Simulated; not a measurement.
**CH$_{5}$ClSi: molecular dynamics (part 1 of 2)**

- system: CH$_{5}$ClSi
- method: RKS BHLYP-D4/STO-3G

It belongs to a series of runs on one base structure; here: dynamics from the last frame of an earlier run. Figures and captions count atoms from 1; the log counts them from 0 in places.

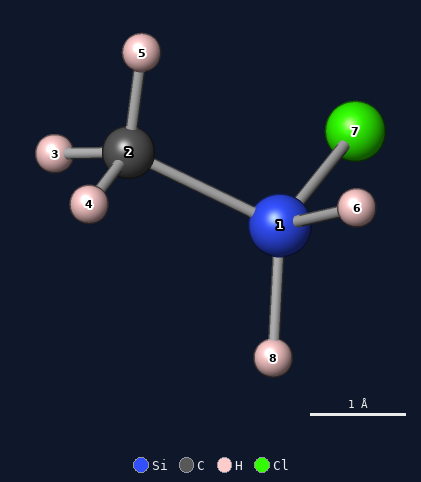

The starting structure (ball-and-stick view, seen at a tilt; atoms are numbered from 1 in the order of the input). Bond lengths as drawn: Cl–Si 2.05 Å, C–H 1.10 to 1.12 Å, C–Si 1.83 Å and H–Si 1.42 to 1.43 Å.

## The input
```yaml
crystal:
  periodic: [false, false, false]
  atoms:
    - { symbol: Si, position_ang: [-0.021351, 0.013923, -0.049029] }
    - { symbol: C, position_ang: [0.014828, 0.006467, 1.783217] }
    - { symbol: H, position_ang: [-0.973699, -0.076452, 2.26919] }
    - { symbol: H, position_ang: [0.627799, -0.863924, 2.127629] }
    - { symbol: H, position_ang: [0.544172, 0.903611, 2.189565] }
    - { symbol: H, position_ang: [1.351284, 0.165973, -0.400645] }
    - { symbol: Cl, position_ang: [-1.121305, 1.608251, -0.710927] }
    - { symbol: H, position_ang: [-0.478613, -1.194714, -0.631906] }
basis:
  gaussian: { orbitals: STO-3G }
hamiltonian:
  xc: { name: BHLYP }
  dispersion: d4
md:
  timestep: 0.5
  n_steps: 150
  ensemble: nvt_langevin
  temperature: 50.0
  initial_velocities: maxwell_boltzmann
  seed: 978964
  friction: 0.01
```

Machine: 1 thread of Arm Neoverse V1, 24 GiB of memory available, shared host.

Command:
```bash
dft run input.yaml --threads 1 --pin off --max-ram 2048MiB --backend cpu --events-out ev --progress --plain --runs-dir out
```

## The program's output
```
Engine: dft, aarch64-unknown-linux-gnu
Functional definition: BHLYP
  parameter a = 0.5
  exchange = (1 - a)*b88_x + a*exact_x
  correlation = lyp_c
368 factors; integrals over basis functions are off by at most 8.0e-6 eV
mean field evaluation 1: about -21278.8260 eV, gradient 1.6e1 eV
mean field evaluation 2: about -21279.8267 eV, gradient 6.3e0 eV
mean field evaluation 4: about -21279.9673 eV, gradient 3.3e-1 eV
mean field evaluation 8: about -21279.9644 eV, gradient 5.8e-4 eV
mean field -21279.96436450 eV, -782.0242663174 hartree, gradient 4.0e-5 eV, S^2 0.000000; 0 other end points of the search recorded, 0 dependent functions left out
the calculation of the forces begins
reference -21279.96448206 eV, -782.0242706376 hartree; 21, 21 occupied and 7, 7 virtual orbitals, 368 factors
md step     0: t =     0.00 fs  T =    43.8 K  F+E_penalty+E_count = -21280.15043791 eV  E_kin = 0.045241 eV  (17 SCF iters)
these checks for a lower state are left out or cut short: starts, cluster_reference, orbital_swaps, neighbouring_geometries, increment
368 factors; integrals over basis functions are off by at most 8.0e-6 eV
mean field -21279.95624734 eV, -782.0239680173 hartree, gradient 4.2e-5 eV, S^2 0.000000; 0 other end points of the search recorded, 0 dependent functions left out
the calculation of the forces begins
reference -21279.95636484 eV, -782.0239723352 hartree; 21, 21 occupied and 7, 7 virtual orbitals, 368 factors
md step     1: t =     0.50 fs  T =    36.4 K  F+E_penalty+E_count = -21280.14239808 eV  E_kin = 0.037615 eV  (16 SCF iters)
[... from here on the SCF iterations and repeated set-up lines of each step are left out, up to the last step ...]
md step     2: t =     1.00 fs  T =    38.2 K  F+E_penalty+E_count = -21280.14445156 eV  E_kin = 0.039540 eV  (14 SCF iters)
md step     3: t =     1.50 fs  T =    46.7 K  F+E_penalty+E_count = -21280.15510972 eV  E_kin = 0.048293 eV  (14 SCF iters)
md step     4: t =     2.00 fs  T =    63.5 K  F+E_penalty+E_count = -21280.17064257 eV  E_kin = 0.065623 eV  (17 SCF iters)
md step     5: t =     2.50 fs  T =    77.7 K  F+E_penalty+E_count = -21280.18541705 eV  E_kin = 0.080333 eV  (21 SCF iters)
md step     6: t =     3.00 fs  T =    87.2 K  F+E_penalty+E_count = -21280.19424246 eV  E_kin = 0.090196 eV  (20 SCF iters)
md step     7: t =     3.50 fs  T =    89.6 K  F+E_penalty+E_count = -21280.19490541 eV  E_kin = 0.092628 eV  (21 SCF iters)
md step     8: t =     4.00 fs  T =    83.6 K  F+E_penalty+E_count = -21280.18870921 eV  E_kin = 0.086493 eV  (21 SCF iters)
md step     9: t =     4.50 fs  T =    78.1 K  F+E_penalty+E_count = -21280.17957338 eV  E_kin = 0.080809 eV  (21 SCF iters)
md step    10: t =     5.00 fs  T =    74.4 K  F+E_penalty+E_count = -21280.17277532 eV  E_kin = 0.076951 eV  (16 SCF iters)
md step    11: t =     5.50 fs  T =    74.0 K  F+E_penalty+E_count = -21280.17287794 eV  E_kin = 0.076516 eV  (16 SCF iters)
md step    12: t =     6.00 fs  T =    81.8 K  F+E_penalty+E_count = -21280.18212223 eV  E_kin = 0.084596 eV  (16 SCF iters)
md step    13: t =     6.50 fs  T =    91.9 K  F+E_penalty+E_count = -21280.19817710 eV  E_kin = 0.095080 eV  (16 SCF iters)
md step    14: t =     7.00 fs  T =   106.7 K  F+E_penalty+E_count = -21280.21479707 eV  E_kin = 0.110323 eV  (18 SCF iters)
md step    15: t =     7.50 fs  T =   127.4 K  F+E_penalty+E_count = -21280.22600315 eV  E_kin = 0.131742 eV  (21 SCF iters)
md step    16: t =     8.00 fs  T =   125.6 K  F+E_penalty+E_count = -21280.22859046 eV  E_kin = 0.129908 eV  (21 SCF iters)
md step    17: t =     8.50 fs  T =   114.8 K  F+E_penalty+E_count = -21280.22363351 eV  E_kin = 0.118678 eV  (21 SCF iters)
md step    18: t =     9.00 fs  T =   104.8 K  F+E_penalty+E_count = -21280.21532378 eV  E_kin = 0.108327 eV  (19 SCF iters)
md step    19: t =     9.50 fs  T =   100.8 K  F+E_penalty+E_count = -21280.20882978 eV  E_kin = 0.104268 eV  (17 SCF iters)
md step    20: t =    10.00 fs  T =   102.7 K  F+E_penalty+E_count = -21280.20834465 eV  E_kin = 0.106235 eV  (17 SCF iters)
md step    21: t =    10.50 fs  T =   108.4 K  F+E_penalty+E_count = -21280.21583832 eV  E_kin = 0.112141 eV  (17 SCF iters)
md step    22: t =    11.00 fs  T =   123.6 K  F+E_penalty+E_count = -21280.23015335 eV  E_kin = 0.127781 eV  (17 SCF iters)
md step    23: t =    11.50 fs  T =   140.4 K  F+E_penalty+E_count = -21280.24681483 eV  E_kin = 0.145157 eV  (21 SCF iters)
md step    24: t =    12.00 fs  T =   148.4 K  F+E_penalty+E_count = -21280.26017568 eV  E_kin = 0.153407 eV  (21 SCF iters)
md step    25: t =    12.50 fs  T =   153.8 K  F+E_penalty+E_count = -21280.26562251 eV  E_kin = 0.159089 eV  (21 SCF iters)
md step    26: t =    13.00 fs  T =   146.2 K  F+E_penalty+E_count = -21280.26109755 eV  E_kin = 0.151206 eV  (20 SCF iters)
md step    27: t =    13.50 fs  T =   135.8 K  F+E_penalty+E_count = -21280.24865426 eV  E_kin = 0.140441 eV  (21 SCF iters)
md step    28: t =    14.00 fs  T =   119.5 K  F+E_penalty+E_count = -21280.23392704 eV  E_kin = 0.123598 eV  (21 SCF iters)
md step    29: t =    14.50 fs  T =   109.6 K  F+E_penalty+E_count = -21280.22399519 eV  E_kin = 0.113319 eV  (16 SCF iters)
md step    30: t =    15.00 fs  T =   108.2 K  F+E_penalty+E_count = -21280.22311970 eV  E_kin = 0.111848 eV  (17 SCF iters)
md step    31: t =    15.50 fs  T =   114.1 K  F+E_penalty+E_count = -21280.23083828 eV  E_kin = 0.117964 eV  (16 SCF iters)
md step    32: t =    16.00 fs  T =   121.8 K  F+E_penalty+E_count = -21280.24312641 eV  E_kin = 0.125951 eV  (17 SCF iters)
md step    33: t =    16.50 fs  T =   131.8 K  F+E_penalty+E_count = -21280.25456215 eV  E_kin = 0.136320 eV  (21 SCF iters)
md step    34: t =    17.00 fs  T =   132.6 K  F+E_penalty+E_count = -21280.25965638 eV  E_kin = 0.137124 eV  (21 SCF iters)
md step    35: t =    17.50 fs  T =   128.4 K  F+E_penalty+E_count = -21280.25537799 eV  E_kin = 0.132766 eV  (23 SCF iters)
md step    36: t =    18.00 fs  T =   119.0 K  F+E_penalty+E_count = -21280.24296922 eV  E_kin = 0.123022 eV  (23 SCF iters)
md step    37: t =    18.50 fs  T =   103.6 K  F+E_penalty+E_count = -21280.22599738 eV  E_kin = 0.107119 eV  (18 SCF iters)
md step    38: t =    19.00 fs  T =    86.2 K  F+E_penalty+E_count = -21280.20957867 eV  E_kin = 0.089186 eV  (19 SCF iters)
md step    39: t =    19.50 fs  T =    77.8 K  F+E_penalty+E_count = -21280.19928991 eV  E_kin = 0.080461 eV  (17 SCF iters)
md step    40: t =    20.00 fs  T =    73.0 K  F+E_penalty+E_count = -21280.19830749 eV  E_kin = 0.075526 eV  (17 SCF iters)
md step    41: t =    20.50 fs  T =    77.8 K  F+E_penalty+E_count = -21280.20614810 eV  E_kin = 0.080477 eV  (17 SCF iters)
md step    42: t =    21.00 fs  T =    91.5 K  F+E_penalty+E_count = -21280.21993477 eV  E_kin = 0.094603 eV  (17 SCF iters)
md step    43: t =    21.50 fs  T =   106.2 K  F+E_penalty+E_count = -21280.23419546 eV  E_kin = 0.109816 eV  (18 SCF iters)
md step    44: t =    22.00 fs  T =   110.9 K  F+E_penalty+E_count = -21280.24352430 eV  E_kin = 0.114660 eV  (22 SCF iters)
md step    45: t =    22.50 fs  T =   104.1 K  F+E_penalty+E_count = -21280.24492859 eV  E_kin = 0.107681 eV  (20 SCF iters)
md step    46: t =    23.00 fs  T =    98.2 K  F+E_penalty+E_count = -21280.23848163 eV  E_kin = 0.101533 eV  (21 SCF iters)
md step    47: t =    23.50 fs  T =    85.5 K  F+E_penalty+E_count = -21280.22726380 eV  E_kin = 0.088426 eV  (18 SCF iters)
md step    48: t =    24.00 fs  T =    73.0 K  F+E_penalty+E_count = -21280.21599958 eV  E_kin = 0.075464 eV  (18 SCF iters)
md step    49: t =    24.50 fs  T =    68.6 K  F+E_penalty+E_count = -21280.20930090 eV  E_kin = 0.070946 eV  (18 SCF iters)
md step    50: t =    25.00 fs  T =    75.9 K  F+E_penalty+E_count = -21280.20953593 eV  E_kin = 0.078437 eV  (18 SCF iters)
md step    51: t =    25.50 fs  T =    81.5 K  F+E_penalty+E_count = -21280.21569013 eV  E_kin = 0.084262 eV  (18 SCF iters)
md step    52: t =    26.00 fs  T =    93.4 K  F+E_penalty+E_count = -21280.22386828 eV  E_kin = 0.096547 eV  (18 SCF iters)
md step    53: t =    26.50 fs  T =    99.6 K  F+E_penalty+E_count = -21280.22896866 eV  E_kin = 0.102995 eV  (18 SCF iters)
md step    54: t =    27.00 fs  T =    95.4 K  F+E_penalty+E_count = -21280.22746849 eV  E_kin = 0.098610 eV  (21 SCF iters)
md step    55: t =    27.50 fs  T =    89.2 K  F+E_penalty+E_count = -21280.21887059 eV  E_kin = 0.092198 eV  (18 SCF iters)
md step    56: t =    28.00 fs  T =    80.9 K  F+E_penalty+E_count = -21280.20601384 eV  E_kin = 0.083620 eV  (17 SCF iters)
md step    57: t =    28.50 fs  T =    68.1 K  F+E_penalty+E_count = -21280.19294731 eV  E_kin = 0.070375 eV  (16 SCF iters)
md step    58: t =    29.00 fs  T =    57.2 K  F+E_penalty+E_count = -21280.18431728 eV  E_kin = 0.059158 eV  (17 SCF iters)
md step    59: t =    29.50 fs  T =    53.6 K  F+E_penalty+E_count = -21280.18274171 eV  E_kin = 0.055430 eV  (18 SCF iters)
md step    60: t =    30.00 fs  T =    58.7 K  F+E_penalty+E_count = -21280.18812095 eV  E_kin = 0.060714 eV  (15 SCF iters)
md step    61: t =    30.50 fs  T =    67.1 K  F+E_penalty+E_count = -21280.19907381 eV  E_kin = 0.069421 eV  (17 SCF iters)
md step    62: t =    31.00 fs  T =    79.2 K  F+E_penalty+E_count = -21280.21195966 eV  E_kin = 0.081866 eV  (17 SCF iters)
md step    63: t =    31.50 fs  T =    88.3 K  F+E_penalty+E_count = -21280.22259992 eV  E_kin = 0.091318 eV  (21 SCF iters)
md step    64: t =    32.00 fs  T =    92.3 K  F+E_penalty+E_count = -21280.22736714 eV  E_kin = 0.095420 eV  (21 SCF iters)
md step    65: t =    32.50 fs  T =    88.2 K  F+E_penalty+E_count = -21280.22511979 eV  E_kin = 0.091216 eV  (20 SCF iters)
md step    66: t =    33.00 fs  T =    84.6 K  F+E_penalty+E_count = -21280.21793673 eV  E_kin = 0.087522 eV  (20 SCF iters)
md step    67: t =    33.50 fs  T =    75.4 K  F+E_penalty+E_count = -21280.20975144 eV  E_kin = 0.077937 eV  (17 SCF iters)
md step    68: t =    34.00 fs  T =    69.9 K  F+E_penalty+E_count = -21280.20484174 eV  E_kin = 0.072276 eV  (16 SCF iters)
md step    69: t =    34.50 fs  T =    70.0 K  F+E_penalty+E_count = -21280.20630495 eV  E_kin = 0.072339 eV  (16 SCF iters)
md step    70: t =    35.00 fs  T =    77.6 K  F+E_penalty+E_count = -21280.21511086 eV  E_kin = 0.080234 eV  (16 SCF iters)
md step    71: t =    35.50 fs  T =    85.6 K  F+E_penalty+E_count = -21280.22854708 eV  E_kin = 0.088517 eV  (18 SCF iters)
md step    72: t =    36.00 fs  T =    95.4 K  F+E_penalty+E_count = -21280.24199501 eV  E_kin = 0.098612 eV  (18 SCF iters)
md step    73: t =    36.50 fs  T =   105.5 K  F+E_penalty+E_count = -21280.25112400 eV  E_kin = 0.109049 eV  (21 SCF iters)
md step    74: t =    37.00 fs  T =   105.7 K  F+E_penalty+E_count = -21280.25319120 eV  E_kin = 0.109258 eV  (23 SCF iters)
md step    75: t =    37.50 fs  T =    99.5 K  F+E_penalty+E_count = -21280.24877663 eV  E_kin = 0.102847 eV  (18 SCF iters)
md step    76: t =    38.00 fs  T =    89.5 K  F+E_penalty+E_count = -21280.24143597 eV  E_kin = 0.092512 eV  (17 SCF iters)
md step    77: t =    38.50 fs  T =    81.5 K  F+E_penalty+E_count = -21280.23596547 eV  E_kin = 0.084232 eV  (18 SCF iters)
md step    78: t =    39.00 fs  T =    79.2 K  F+E_penalty+E_count = -21280.23608923 eV  E_kin = 0.081853 eV  (18 SCF iters)
md step    79: t =    39.50 fs  T =    86.0 K  F+E_penalty+E_count = -21280.24350890 eV  E_kin = 0.088897 eV  (18 SCF iters)
md step    80: t =    40.00 fs  T =    97.2 K  F+E_penalty+E_count = -21280.25699380 eV  E_kin = 0.100527 eV  (17 SCF iters)
md step    81: t =    40.50 fs  T =   112.1 K  F+E_penalty+E_count = -21280.27239932 eV  E_kin = 0.115891 eV  (23 SCF iters)
md step    82: t =    41.00 fs  T =   119.4 K  F+E_penalty+E_count = -21280.28523519 eV  E_kin = 0.123519 eV  (23 SCF iters)
md step    83: t =    41.50 fs  T =   116.1 K  F+E_penalty+E_count = -21280.29203239 eV  E_kin = 0.120087 eV  (21 SCF iters)
md step    84: t =    42.00 fs  T =   115.7 K  F+E_penalty+E_count = -21280.29134757 eV  E_kin = 0.119600 eV  (21 SCF iters)
md step    85: t =    42.50 fs  T =   108.2 K  F+E_penalty+E_count = -21280.28382911 eV  E_kin = 0.111909 eV  (21 SCF iters)
md step    86: t =    43.00 fs  T =    95.9 K  F+E_penalty+E_count = -21280.27219159 eV  E_kin = 0.099171 eV  (21 SCF iters)
md step    87: t =    43.50 fs  T =    81.7 K  F+E_penalty+E_count = -21280.26119356 eV  E_kin = 0.084465 eV  (16 SCF iters)
md step    88: t =    44.00 fs  T =    80.4 K  F+E_penalty+E_count = -21280.25517703 eV  E_kin = 0.083171 eV  (17 SCF iters)
md step    89: t =    44.50 fs  T =    79.6 K  F+E_penalty+E_count = -21280.25484826 eV  E_kin = 0.082284 eV  (16 SCF iters)
md step    90: t =    45.00 fs  T =    80.2 K  F+E_penalty+E_count = -21280.25875819 eV  E_kin = 0.082898 eV  (16 SCF iters)
md step    91: t =    45.50 fs  T =    88.4 K  F+E_penalty+E_count = -21280.26428599 eV  E_kin = 0.091361 eV  (17 SCF iters)
md step    92: t =    46.00 fs  T =    91.0 K  F+E_penalty+E_count = -21280.26755936 eV  E_kin = 0.094104 eV  (17 SCF iters)
md step    93: t =    46.50 fs  T =    89.9 K  F+E_penalty+E_count = -21280.26549318 eV  E_kin = 0.092961 eV  (17 SCF iters)
md step    94: t =    47.00 fs  T =    76.1 K  F+E_penalty+E_count = -21280.25765137 eV  E_kin = 0.078706 eV  (18 SCF iters)
md step    95: t =    47.50 fs  T =    67.3 K  F+E_penalty+E_count = -21280.24657922 eV  E_kin = 0.069550 eV  (18 SCF iters)
md step    96: t =    48.00 fs  T =    60.5 K  F+E_penalty+E_count = -21280.23513761 eV  E_kin = 0.062612 eV  (17 SCF iters)
md step    97: t =    48.50 fs  T =    56.5 K  F+E_penalty+E_count = -21280.22654177 eV  E_kin = 0.058411 eV  (16 SCF iters)
md step    98: t =    49.00 fs  T =    52.6 K  F+E_penalty+E_count = -21280.22346178 eV  E_kin = 0.054391 eV  (17 SCF iters)
md step    99: t =    49.50 fs  T =    54.7 K  F+E_penalty+E_count = -21280.22712673 eV  E_kin = 0.056573 eV  (18 SCF iters)
md step   100: t =    50.00 fs  T =    61.1 K  F+E_penalty+E_count = -21280.23621000 eV  E_kin = 0.063145 eV  (17 SCF iters)
md step   101: t =    50.50 fs  T =    70.8 K  F+E_penalty+E_count = -21280.24726072 eV  E_kin = 0.073176 eV  (17 SCF iters)
md step   102: t =    51.00 fs  T =    79.3 K  F+E_penalty+E_count = -21280.25620435 eV  E_kin = 0.082033 eV  (17 SCF iters)
md step   103: t =    51.50 fs  T =    83.7 K  F+E_penalty+E_count = -21280.25930199 eV  E_kin = 0.086508 eV  (20 SCF iters)
md step   104: t =    52.00 fs  T =    79.1 K  F+E_penalty+E_count = -21280.25576978 eV  E_kin = 0.081830 eV  (21 SCF iters)
md step   105: t =    52.50 fs  T =    69.6 K  F+E_penalty+E_count = -21280.24741379 eV  E_kin = 0.071985 eV  (17 SCF iters)
md step   106: t =    53.00 fs  T =    58.9 K  F+E_penalty+E_count = -21280.23835946 eV  E_kin = 0.060875 eV  (17 SCF iters)
md step   107: t =    53.50 fs  T =    52.1 K  F+E_penalty+E_count = -21280.23344254 eV  E_kin = 0.053866 eV  (16 SCF iters)
md step   108: t =    54.00 fs  T =    51.0 K  F+E_penalty+E_count = -21280.23501106 eV  E_kin = 0.052768 eV  (15 SCF iters)
md step   109: t =    54.50 fs  T =    62.9 K  F+E_penalty+E_count = -21280.24293793 eV  E_kin = 0.065004 eV  (17 SCF iters)
md step   110: t =    55.00 fs  T =    72.2 K  F+E_penalty+E_count = -21280.25316288 eV  E_kin = 0.074647 eV  (17 SCF iters)
md step   111: t =    55.50 fs  T =    80.2 K  F+E_penalty+E_count = -21280.26040061 eV  E_kin = 0.082901 eV  (17 SCF iters)
md step   112: t =    56.00 fs  T =    78.9 K  F+E_penalty+E_count = -21280.26141644 eV  E_kin = 0.081577 eV  (17 SCF iters)
md step   113: t =    56.50 fs  T =    77.4 K  F+E_penalty+E_count = -21280.25586480 eV  E_kin = 0.080014 eV  (18 SCF iters)
md step   114: t =    57.00 fs  T =    69.9 K  F+E_penalty+E_count = -21280.24575663 eV  E_kin = 0.072300 eV  (18 SCF iters)
md step   115: t =    57.50 fs  T =    60.2 K  F+E_penalty+E_count = -21280.23515461 eV  E_kin = 0.062266 eV  (17 SCF iters)
md step   116: t =    58.00 fs  T =    58.3 K  F+E_penalty+E_count = -21280.22886920 eV  E_kin = 0.060288 eV  (17 SCF iters)
md step   117: t =    58.50 fs  T =    58.1 K  F+E_penalty+E_count = -21280.22920318 eV  E_kin = 0.060051 eV  (17 SCF iters)
md step   118: t =    59.00 fs  T =    64.6 K  F+E_penalty+E_count = -21280.23592723 eV  E_kin = 0.066793 eV  (17 SCF iters)
md step   119: t =    59.50 fs  T =    73.2 K  F+E_penalty+E_count = -21280.24757177 eV  E_kin = 0.075727 eV  (17 SCF iters)
md step   120: t =    60.00 fs  T =    85.2 K  F+E_penalty+E_count = -21280.26000471 eV  E_kin = 0.088123 eV  (19 SCF iters)
md step   121: t =    60.50 fs  T =    92.2 K  F+E_penalty+E_count = -21280.26813374 eV  E_kin = 0.095360 eV  (23 SCF iters)
md step   122: t =    61.00 fs  T =    95.1 K  F+E_penalty+E_count = -21280.26872970 eV  E_kin = 0.098386 eV  (21 SCF iters)
md step   123: t =    61.50 fs  T =    87.6 K  F+E_penalty+E_count = -21280.26107832 eV  E_kin = 0.090551 eV  (20 SCF iters)
md step   124: t =    62.00 fs  T =    73.0 K  F+E_penalty+E_count = -21280.24792107 eV  E_kin = 0.075503 eV  (20 SCF iters)
md step   125: t =    62.50 fs  T =    62.2 K  F+E_penalty+E_count = -21280.23538084 eV  E_kin = 0.064361 eV  (16 SCF iters)
md step   126: t =    63.00 fs  T =    58.5 K  F+E_penalty+E_count = -21280.22938643 eV  E_kin = 0.060502 eV  (14 SCF iters)
md step   127: t =    63.50 fs  T =    63.3 K  F+E_penalty+E_count = -21280.23314302 eV  E_kin = 0.065493 eV  (15 SCF iters)
md step   128: t =    64.00 fs  T =    75.1 K  F+E_penalty+E_count = -21280.24500801 eV  E_kin = 0.077627 eV  (16 SCF iters)
md step   129: t =    64.50 fs  T =    90.0 K  F+E_penalty+E_count = -21280.25895300 eV  E_kin = 0.093116 eV  (18 SCF iters)
md step   130: t =    65.00 fs  T =    99.7 K  F+E_penalty+E_count = -21280.26837695 eV  E_kin = 0.103050 eV  (21 SCF iters)
md step   131: t =    65.50 fs  T =   101.2 K  F+E_penalty+E_count = -21280.26912753 eV  E_kin = 0.104651 eV  (21 SCF iters)
md step   132: t =    66.00 fs  T =    90.7 K  F+E_penalty+E_count = -21280.26088947 eV  E_kin = 0.093786 eV  (23 SCF iters)
md step   133: t =    66.50 fs  T =    74.9 K  F+E_penalty+E_count = -21280.24700324 eV  E_kin = 0.077433 eV  (17 SCF iters)
md step   134: t =    67.00 fs  T =    61.0 K  F+E_penalty+E_count = -21280.23324887 eV  E_kin = 0.063098 eV  (17 SCF iters)
md step   135: t =    67.50 fs  T =    51.9 K  F+E_penalty+E_count = -21280.22457634 eV  E_kin = 0.053657 eV  (17 SCF iters)
md step   136: t =    68.00 fs  T =    52.4 K  F+E_penalty+E_count = -21280.22364075 eV  E_kin = 0.054236 eV  (16 SCF iters)
md step   137: t =    68.50 fs  T =    62.2 K  F+E_penalty+E_count = -21280.23027844 eV  E_kin = 0.064290 eV  (17 SCF iters)
md step   138: t =    69.00 fs  T =    76.7 K  F+E_penalty+E_count = -21280.24300201 eV  E_kin = 0.079281 eV  (17 SCF iters)
md step   139: t =    69.50 fs  T =    88.3 K  F+E_penalty+E_count = -21280.25770635 eV  E_kin = 0.091300 eV  (17 SCF iters)
md step   140: t =    70.00 fs  T =    97.7 K  F+E_penalty+E_count = -21280.26899328 eV  E_kin = 0.101066 eV  (21 SCF iters)
md step   141: t =    70.50 fs  T =   101.1 K  F+E_penalty+E_count = -21280.27335728 eV  E_kin = 0.104505 eV  (17 SCF iters)
md step   142: t =    71.00 fs  T =    95.3 K  F+E_penalty+E_count = -21280.26965833 eV  E_kin = 0.098542 eV  (21 SCF iters)
md step   143: t =    71.50 fs  T =    83.2 K  F+E_penalty+E_count = -21280.26041765 eV  E_kin = 0.086083 eV  (20 SCF iters)
md step   144: t =    72.00 fs  T =    72.1 K  F+E_penalty+E_count = -21280.25079773 eV  E_kin = 0.074541 eV  (17 SCF iters)
md step   145: t =    72.50 fs  T =    69.9 K  F+E_penalty+E_count = -21280.24601385 eV  E_kin = 0.072293 eV  (17 SCF iters)
md step   146: t =    73.00 fs  T =    70.7 K  F+E_penalty+E_count = -21280.24904869 eV  E_kin = 0.073063 eV  (17 SCF iters)
md step   147: t =    73.50 fs  T =    77.8 K  F+E_penalty+E_count = -21280.25940213 eV  E_kin = 0.080429 eV  (17 SCF iters)
md step   148: t =    74.00 fs  T =    93.9 K  F+E_penalty+E_count = -21280.27303470 eV  E_kin = 0.097101 eV  (17 SCF iters)
```

Run time: the BHLYP-D4/STO-3G dynamics run behind this (8 atoms in its input) took 2.7 min of wall time on one thread of Arm Neoverse V1. The machine was shared, so the time is rough. The program was a development build.
